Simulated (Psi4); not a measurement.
**MP2/cc-pVDZ (density fitting, density fitting for correlation, sweep point 1) run of CH4BFO2 (SMILES COB(O)F)**

What is the vertical ionisation energy of CH4BFO2 at MP2/cc-pVDZ (density fitting, density fitting for correlation, sweep point 1)? 

The calculation is run with Psi4 1.11.

## 1. The molecule

The species is CH4BFO2 (9 atoms), meant as a singlet with charge 0. SMILES: `COB(O)F`. The shape is that of a PBE0-D4/def2-TZVP optimisation. This is one conformer, not always the lowest.

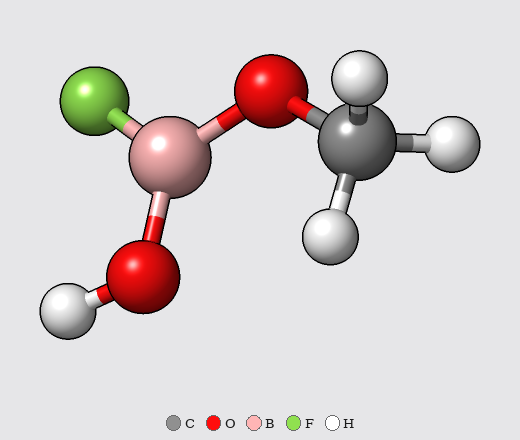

Viewed from a chosen angle; carbon grey, oxygen red, boron pink, fluorine green, hydrogen white.

## 2. A single-point energy at MP2/cc-pVDZ (density fitting, density fitting for correlation, sweep point 1)

Input file input.dat:

```
memory 1600 MB

molecule mol {
  C     -1.22699917     0.92842245    -2.05205360
  O     -0.92029662     1.30315514     0.57561058
  B      0.60546825    -0.16081569     1.98326757
  O      1.96607106    -2.10572182     0.99153930
  F      0.75872504     0.35470159     4.45087194
  H     -3.21536900     0.53894989    -2.44039232
  H     -0.07691185    -0.63816051    -2.74237055
  H     -0.68615956     2.65884466    -3.03603399
  H      2.96252365    -2.96705899     2.23743573
  units au
  symmetry c1
}

set {
  puream true
  scf_type df
  num_frozen_docc 5
}

e = energy('mp2/cc-pVDZ')
```

On the command line:

```sh
$ psi4 -n 1 input.dat output.dat
```

output.dat:

```text
[...]
  Running in c1 symmetry.
[...]
  Nuclear repulsion =  174.221103798893495
[...]
  Multiplicity = 1
[...]
  Nalpha       = 20
  Nbeta        = 20
[...]
    Number of basis functions: 90
[...]
   @DF-RHF iter   1:  -314.10639244375943   -1.06210e+00   6.04879e-03 ADIIS/DIIS
[...]
   @DF-RHF iter  12:  -314.23135547579250   -1.70530e-12   4.70657e-09 DIIS
[...]
    Orbital Energies [Eh]
    ---------------------
    Doubly Occupied:
       1A    -26.289621     2A    -20.582069     3A    -20.567884
       4A    -11.287458     5A     -7.702639     6A     -1.605215
       7A     -1.397946     8A     -1.366683     9A     -0.949392
      10A     -0.783609    11A     -0.753650    12A     -0.712589
      13A     -0.678625    14A     -0.639854    15A     -0.629072
      16A     -0.607171    17A     -0.571021    18A     -0.544107
      19A     -0.498838    20A     -0.466282
[...]
  @DF-RHF Final Energy:  -314.23135547579250
   => Energetics <=
    Nuclear Repulsion Energy =            174.2211037988934947
    One-Electron Energy =                -779.6374708985157440
    Two-Electron Energy =                 291.1850116238297232
    Total Energy =                       -314.2313554757924976
[...]
 Multipole Moments:
 ------------------------------------------------------------------------------------
     Multipole            Electronic (a.u.)      Nuclear  (a.u.)        Total (a.u.)
 ------------------------------------------------------------------------------------
 L = 1.  Multiply by 2.5417464519 to convert [e a0] to [Debye]
 Dipole X            :          1.7465633           -1.4642665            0.2822969
 Dipole Y            :         -0.1606258           -0.3362175           -0.4968434
 Dipole Z            :          6.9243657           -7.4593349           -0.5349692
 Magnitude           :                                                    0.7827751
[...]
```

Wall time 2.1 s (1 thread of INTEL XEON PLATINUM 8581C at 2.10GHz (Emerald Rapids), shared host); peak memory 0.23 GiB.

## 3. The doublet cation

Edit input.dat of step 2 so:

```diff
@@ -1,4 +1,5 @@
-memory 1600 MB
+memory 1600 mb
 
-molecule mol {
+molecule {
+  1 2
   C     -1.22699917     0.92842245    -2.05205360
@@ -12,3 +13,3 @@
   H      2.96252365    -2.96705899     2.23743573
-  units au
+  units bohr
   symmetry c1
@@ -16,8 +17,9 @@
 
-set {
-  puream true
-  scf_type df
-  num_frozen_docc 5
-}
+set basis cc-pVDZ
+set reference uhf
+set puream true
+set scf_type df
+set num_frozen_docc 5
+set maxiter 100
 
-e = energy('mp2/cc-pVDZ')
+energy("mp2")
```

On the command line:

```sh
$ psi4 input.dat output.dat -n 1
```

output.dat:

```text
[...]
  Running in c1 symmetry.
[...]
  Nuclear repulsion =  174.221103798893495
[...]
  Multiplicity = 2
[...]
  Nalpha       = 20
  Nbeta        = 19
[...]
    Number of basis functions: 90
[...]
   @DF-UHF iter   1:  -313.68592856671756   -6.41639e-01   5.67551e-03 ADIIS/DIIS
[...]
   @DF-UHF iter  22:  -313.84635363608652   -2.80238e-11   5.60149e-09 DIIS
[...]
   @S^2 Observed:                7.624092785E-01
[...]
    Orbital Energies [Eh]
    ---------------------
    Alpha Occupied:
       1A    -26.519561     2A    -21.027136     3A    -20.819821
       4A    -11.557365     5A     -7.985957     6A     -1.848771
       7A     -1.816582     8A     -1.611576     9A     -1.272319
      10A     -1.087799    11A     -1.082841    12A     -1.017700
      13A     -0.978005    14A     -0.934748    15A     -0.884825
      16A     -0.880992    17A     -0.821045    18A     -0.818407
      19A     -0.788810    20A     -0.769463
    Alpha Virtual:
      21A     -0.025831    22A     -0.022960    23A      0.008632
      24A      0.033738    25A      0.052454    26A      0.077197
[...]
  @DF-UHF Final Energy:  -313.84635363608652
   => Energetics <=
    Nuclear Repulsion Energy =            174.2211037988934947
    One-Electron Energy =                -768.4610714818554698
    Two-Electron Energy =                 280.3936140468754274
    Total Energy =                       -313.8463536360865191
  UHF NO Occupations:
  HONO-2 :   18  A 1.9982988
  HONO-1 :   19  A 1.9971118
  HONO-0 :   20  A 1.0000000
  LUNO+0 :   21  A 0.0028882
  LUNO+1 :   22  A 0.0017012
[...]
 Multipole Moments:
 ------------------------------------------------------------------------------------
     Multipole            Electronic (a.u.)      Nuclear  (a.u.)        Total (a.u.)
 ------------------------------------------------------------------------------------
 L = 1.  Multiply by 2.5417464519 to convert [e a0] to [Debye]
 Dipole X            :          0.9267910           -1.4642665           -0.5374755
 Dipole Y            :          0.4889221           -0.3362175            0.1527046
 Dipole Z            :          5.6987192           -7.4593349           -1.7606158
 Magnitude           :                                                    1.8471509
[...]
```

Run time: 2.6 s. Hardware: 1 thread of INTEL XEON PLATINUM 8581C at 2.10GHz (Emerald Rapids), shared host; peak memory 0.23 GiB.

## 4. Summary of results

At MP2/cc-pVDZ (density fitting, density fitting for correlation, sweep point 1), 5 core orbitals frozen:

| quantity | value |
| --- | --- |
| singlet CH4BFO2: total energy | -315.00742 Eh |
| singlet CH4BFO2: HOMO energy (Hartree–Fock orbitals) | -12.69 eV |
| singlet CH4BFO2: LUMO energy (Hartree–Fock orbitals) | 4.95 eV |
| singlet CH4BFO2: HOMO–LUMO gap (Hartree–Fock orbitals) | 17.64 eV |
| singlet CH4BFO2: correlation energy (5 core orbitals frozen) | -776.1 mEh |
| doublet cation: total energy | -314.58175 Eh |
| doublet cation: HOMO energy (Hartree–Fock orbitals) (highest over α and β) | -20.30 eV |
| doublet cation: LUMO energy (Hartree–Fock orbitals) (lowest over α and β) | -8.31 eV |
| doublet cation: correlation energy (5 core orbitals frozen) | -735.4 mEh |
| doublet cation: ⟨S²⟩ of the reference determinant | 0.762 |
| vertical ionisation energy (to the doublet cation) | 11.583 eV |

What this shows: The vertical ionisation energy comes to 11.58 eV (267 kcal/mol).
